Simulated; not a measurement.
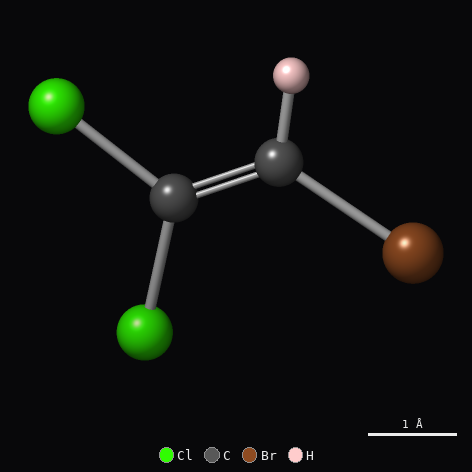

The picture shows the input geometry.

Input file:

```yaml
crystal:
  periodic: [false, false, false]
  atoms:
    - {symbol: Cl, position_ang: [-0.942840, -1.762491, -0.545967]}
    - {symbol: C, position_ang: [0.035422, -0.599370, 0.220266]}
    - {symbol: Cl, position_ang: [0.983449, -1.179963, 1.526946]}
    - {symbol: C, position_ang: [0.098598, 0.680168, -0.128197]}
    - {symbol: Br, position_ang: [-0.875318, 1.432463, -1.522381]}
    - {symbol: H, position_ang: [0.742789, 1.365194, 0.403133]}
basis:
  gaussian: {orbitals: def2-SVP}
hamiltonian: {xc: {name: r2SCAN}}
correlation: {method: rpa}
md: {timestep: 0.5 fs, n_steps: 30, ensemble: nvt_langevin, temperature: 1500, initial_velocities: maxwell_boltzmann, friction: 0.01, seed: 683}
```

Command:

```sh
dft run in.yaml --threads 4 --pin off --events-out ev --progress --plain --max-ram 10444MiB
```

What the program printed:

```
Error: forces are implemented only for Hartree–Fock and Kohn–Sham states of molecules, for MP2, coupled cluster and FCI on these and for active spaces without a correction or with SC-NEVPT2: ask for no forces
```

The input was rejected before any iteration.

The calculation behind this (6 atoms in its input) lasted 0.05 s of wall time on 4 threads of Arm Neoverse V2. The host was shared with other jobs. The program was a development build.
